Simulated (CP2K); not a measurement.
**CH3BOSe (SMILES BC(O)=[Se]): PM3**

Aim: the energy change on altering one bond length of CH3BOSe at PM3, from 2 runs. 

Program for the calculation: CP2K 2026.2.

2 further runs of the same task are left out: 2 set aside as unsound or not needed.

## 1. The molecule

CH3BOSe: 7 atoms, total charge 0, spin state singlet. As SMILES, `BC(O)=[Se]`. Geometry: a GFN2-xTB relaxation, a rough one for these elements and not checked as a minimum. This is one conformer, not always the lowest.

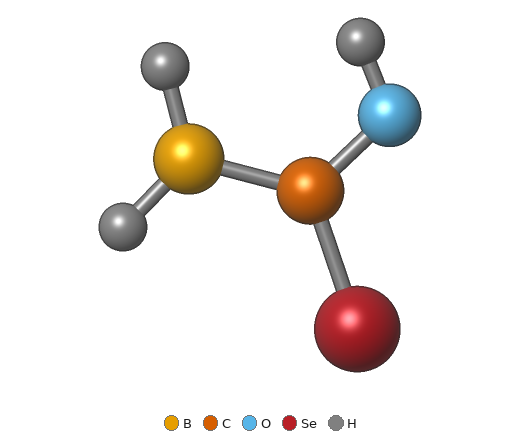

Viewed from a chosen angle; boron amber, carbon orange, oxygen blue, selenium red, hydrogen grey.

## 2. A single-point energy at PM3

File qs.inp:

```
&FORCE_EVAL
    METHOD Quickstep
    &DFT
        CHARGE 0
        MULTIPLICITY 1
        &QS
            METHOD PM3
            EPS_DEFAULT 1.0E-10
            &SE
                &COULOMB
                    CUTOFF [angstrom] 50
                    RC_RANGE [angstrom] 0
                &END COULOMB
                &EXCHANGE
                    CUTOFF [angstrom] 50
                    RC_RANGE [angstrom] 0
                &END EXCHANGE
            &END SE
        &END QS
        &POISSON
            PERIODIC NONE
            POISSON_SOLVER ANALYTIC
        &END POISSON
        &SCF
            SCF_GUESS ATOMIC
            EPS_SCF 1.0E-07
            MAX_SCF 40
            &OT ON
                MINIMIZER DIIS
                PRECONDITIONER FULL_SINGLE_INVERSE
            &END OT
            &OUTER_SCF
                EPS_SCF 1.0E-07
                MAX_SCF 5
            &END OUTER_SCF
        &END SCF
        &PRINT
            &MOMENTS
                PERIODIC F
                REFERENCE COM
                MAX_MOMENT 1
            &END MOMENTS
            &MO_CUBES
                NLUMO 3
                NHOMO -1
                WRITE_CUBE F
            &END MO_CUBES
            &HIRSHFELD OFF
            &END HIRSHFELD
        &END PRINT
    &END DFT
    &SUBSYS
        &CELL
            ABC [angstrom] 11.1 11.2 9.3
            PERIODIC NONE
        &END CELL
        &COORD
            B      5.226225     6.585185     4.693575
            C      5.318795     5.048375     4.605035
            O      6.425445     4.384265     4.978285
            Se     3.983585     4.012005     4.007255
            H      4.247685     7.118315     4.359575
            H      6.146465     7.187995     5.096565
            H      7.116415     4.983465     5.292745
        &END COORD
    &END SUBSYS
&END FORCE_EVAL

&GLOBAL
    PROJECT_NAME qs
    RUN_TYPE ENERGY
    PRINT_LEVEL MEDIUM
&END GLOBAL
```

Run with:

```
OMP_NUM_THREADS=1 cp2k.psmp -i qs.inp -o qs.out
```

Standard output:

```text
CP2K| version string:                                       CP2K version 2026.2
 CP2K| Input file name                                                    qs.inp

 GLOBAL| Basis set file name                                           BASIS_SET
 GLOBAL| Potential file name                                           POTENTIAL
 GLOBAL| Coordinate file name                                      __STD_INPUT__
 GLOBAL| Method name                                                        CP2K
 GLOBAL| Project name                                                         qs
 GLOBAL| Run type                                                         ENERGY
 GLOBAL| FFT library                                                       FFTW3
 GLOBAL| Diagonalization library                                       ScaLAPACK
 GLOBAL| Global print level                                               MEDIUM
 GLOBAL| Total number of message passing processes                             1
 GLOBAL| Number of threads for this process                                    1
 GLOBAL| CPU model name                                                  UNKNOWN

 CELL| Volume [angstrom^3]:                                          1156.176000
 CELL| Vector a [angstrom]:      11.100     0.000     0.000   |a| =    11.100000
 CELL| Vector b [angstrom]:       0.000    11.200     0.000   |b| =    11.200000
 CELL| Vector c [angstrom]:       0.000     0.000     9.300   |c| =     9.300000
 CELL| Angle (b,c), alpha [degree]:                                    90.000000
 CELL| Angle (a,c), beta  [degree]:                                    90.000000
 CELL| Angle (a,b), gamma [degree]:                                    90.000000
 CELL| Numerically orthorhombic:                                             YES
 CELL| Periodicity                                                          NONE

 GENERATE|  Preliminary Number of Bonds generated:                             0
 GENERATE|  Achieved consistency in connectivity generation.

                                   2008 - 2015

 SEMIEMPIRICAL|                             Coulomb Integral cutoff/taper values
 SEMIEMPIRICAL| Cutoff [a.u.]                                             94.486
 SEMIEMPIRICAL| Taper  [a.u.]                                             94.486
 SEMIEMPIRICAL| Range  [a.u.]                                              0.000

 SEMIEMPIRICAL|                            Exchange Integral cutoff/taper values
 SEMIEMPIRICAL| Cutoff [a.u.]                                             94.486
 SEMIEMPIRICAL| Taper  [a.u.]                                             94.486
 SEMIEMPIRICAL| Range  [a.u.]                                              0.000

 ATOMIC KIND INFORMATION

  1. Atomic kind: B                                     Number of atoms:       1

     Orbital Basis Set                                              Boron_STO-6G

       Number of orbital shell sets:                                           2
       Number of orbital shells:                                               2
       Number of primitive Cartesian functions:                               12
       Number of Cartesian basis functions:                                    4
       Number of spherical basis functions:                                    4
       Norm type:                                                              2

     AE Potential information for                                          Boron
       Gaussian exponent of the core charge distribution:               2.974420
       Electronic configuration (s p d ...):                       2   1   0   0

  2. Atomic kind: C                                     Number of atoms:       1

     Orbital Basis Set                                             Carbon_STO-6G

       Number of orbital shell sets:                                           2
       Number of orbital shells:                                               2
       Number of primitive Cartesian functions:                               12
       Number of Cartesian basis functions:                                    4
       Number of spherical basis functions:                                    4
       Norm type:                                                              2

     AE Potential information for                                         Carbon
       Gaussian exponent of the core charge distribution:               3.373250
       Electronic configuration (s p d ...):                       2   2   0   0

  3. Atomic kind: O                                     Number of atoms:       1

     Orbital Basis Set                                             Oxygen_STO-6G

       Number of orbital shell sets:                                           2
       Number of orbital shells:                                               2
       Number of primitive Cartesian functions:                               12
       Number of Cartesian basis functions:                                    4
       Number of spherical basis functions:                                    4
       Norm type:                                                              2

     AE Potential information for                                         Oxygen
       Gaussian exponent of the core charge distribution:               3.753049
       Electronic configuration (s p d ...):                       2   4   0   0

  4. Atomic kind: Se                                    Number of atoms:       1

     Orbital Basis Set                                           Selenium_STO-6G

[... 96 lines left out ...]
  ----------------------------------- OT ---------------------------------------
  Minimizer      : DIIS                : direct inversion
                                         in the iterative subspace
                                         using   7 DIIS vectors
                                         safer DIIS on
  Preconditioner : FULL_SINGLE_INVERSE : inversion of
                                         H + eS - 2*(Sc)(c^T*H*c+const)(Sc)^T
  Precond_solver : DEFAULT
  stepsize       :    0.08000000                  energy_gap     :    0.08000000
  eps_taylor     :   0.10000E-15                  max_taylor     :             4
  ----------------------------------- OT ---------------------------------------

  Step     Update method      Time    Convergence         Total energy    Change
  ------------------------------------------------------------------------------
     1 OT DIIS     0.80E-01    0.0     0.31526082       -23.1383846399 -2.31E+01
     2 OT DIIS     0.80E-01    0.0     0.19861435       -24.2378302509 -1.10E+00
     3 OT DIIS     0.80E-01    0.0     0.16960102       -24.6370101516 -3.99E-01
[... 36 lines of this table left out ...]
    40 OT DIIS     0.80E-01    0.0     0.00069026       -26.0684101542 -7.20E-05

  Leaving inner SCF loop after reaching    40 steps.

  Core-core repulsion energy [eV]:                           1125.64278964635400
  Core Hamiltonian energy [eV]:                             -1124.56801517069357
  Two-electron integral energy [eV]:                        -1420.86457942245897
  Electronic energy [eV]:                                   -1835.00030488192306

  Total energy [eV]:                                         -709.35751523556905

  Atomic reference energy [eV]:                               709.68719295901735
  Heat of formation [kcal/mol]:                                 7.60254951303978

  outer SCF iter =    1 RMS gradient =   0.69E-03 energy =        -26.0684101542

  ----------------------------------- OT ---------------------------------------
  Minimizer      : DIIS                : direct inversion
                                         in the iterative subspace
                                         using   7 DIIS vectors
                                         safer DIIS on
  Preconditioner : FULL_SINGLE_INVERSE : inversion of
                                         H + eS - 2*(Sc)(c^T*H*c+const)(Sc)^T
  Precond_solver : DEFAULT
  stepsize       :    0.08000000                  energy_gap     :    0.08000000
  eps_taylor     :   0.10000E-15                  max_taylor     :             4
  ----------------------------------- OT ---------------------------------------

  Step     Update method      Time    Convergence         Total energy    Change
  ------------------------------------------------------------------------------
     1 OT DIIS     0.80E-01    0.0     0.00353602       -26.0684685324 -5.84E-05
     2 OT DIIS     0.80E-01    0.0     0.00270924       -26.0686521785 -1.84E-04
     3 OT DIIS     0.80E-01    0.0     0.00119714       -26.0689170746 -2.65E-04
[... 27 lines of this table left out ...]
    31 OT DIIS     0.80E-01    0.0     0.00000009       -26.0690325525 -5.47E-13

  *** SCF run converged in    31 steps ***

  Core-core repulsion energy [eV]:                           1125.64278964635400
  Core Hamiltonian energy [eV]:                             -1124.65305042264981
  Two-electron integral energy [eV]:                        -1420.72838155822296
  Electronic energy [eV]:                                   -1835.01724120176141

  Total energy [eV]:                                         -709.37445155540729

  Atomic reference energy [eV]:                               709.68719295901735
  Heat of formation [kcal/mol]:                                 7.21198866836991

  outer SCF iter =    2 RMS gradient =   0.85E-07 energy =        -26.0690325525
  outer SCF loop converged in   2 iterations or   71 steps

 POPULATION ANALYSIS

  # Atom   Element   Kind        Atomic population                    Net charge
       1      B         1                 2.506476                      0.493524
       2      C         2                 4.188289                     -0.188289
       3      O         3                 6.150645                     -0.150645
       4      Se        4                 6.126805                     -0.126805
       5      H         5                 1.086957                     -0.086957
       6      H         5                 1.131492                     -0.131492
       7      H         5                 0.809335                      0.190665
 # Total charge                          22.000000                      0.000000

 SE_DIPOLE| Dipole type                                             non-periodic
 SE_DIPOLE| Moment [a.u.]          -1.09818674      -1.23309020      -0.52269528
 SE_DIPOLE| Moment [Debye]         -2.79131201      -3.13420237      -1.32855875
 SE_DIPOLE| Derivative [a.u.]       0.00000000       0.00000000       0.00000000

 *** WARNING in qs_scf_post_se.F:140 :: Printing of MO cube files not ***
 *** implemented for Semi-Empirical method.                           ***

 ENERGY| Total FORCE_EVAL ( QS ) energy [hartree]            -26.069032552509857

 MEMORY| Estimated peak process memory [MiB]                                 139

 -------------------------------------------------------------------------------
 ----                             MULTIGRID INFO                            ----
 -------------------------------------------------------------------------------
 total grid count     :          2970              cutoff [a.u.]            1.00

 -------------------------------------------------------------------------------
 -                                                                             -
 -                                T I M I N G                                  -
 -                                                                             -
 -------------------------------------------------------------------------------
 SUBROUTINE                       CALLS  ASD         SELF TIME        TOTAL TIME
                                MAXIMUM       AVERAGE  MAXIMUM  AVERAGE  MAXIMUM
 CP2K                                 1  1.0    0.003    0.003    0.566    0.566
 qs_energies                          1  2.0    0.000    0.000    0.559    0.559
 scf_env_do_scf                       1  3.0    0.000    0.000    0.556    0.556
 scf_env_do_scf_inner_loop           71  4.0    0.004    0.004    0.546    0.546
 qs_scf_new_mos                      71  5.0    0.000    0.000    0.498    0.498
 qs_scf_loop_do_ot                   71  6.0    0.000    0.000    0.497    0.497
 ot_scf_mini                         71  7.0    0.001    0.001    0.475    0.475
 dbcsr_multiply_generic            1548 10.2    0.026    0.026    0.429    0.429
 ot_mini                             71  8.0    0.000    0.000    0.335    0.335
 qs_ot_get_derivative                71  9.0    0.000    0.000    0.283    0.283
 make_m2s                          3096 11.2    0.013    0.013    0.174    0.174
 multiply_cannon                   1548 11.2    0.076    0.076    0.125    0.125
 qs_ot_get_derivative_diag           39 10.0    0.000    0.000    0.113    0.113
 qs_ot_get_derivative_taylor         32 10.0    0.001    0.001    0.110    0.110
 qs_ot_get_p                         73  7.9    0.000    0.000    0.100    0.100
 -------------------------------------------------------------------------------

 -------------------------------------------------------------------------------
```

It took 0.8 s on 1 thread of Arm Neoverse V1, shared host.

(Part 1 of 2 ends here.)
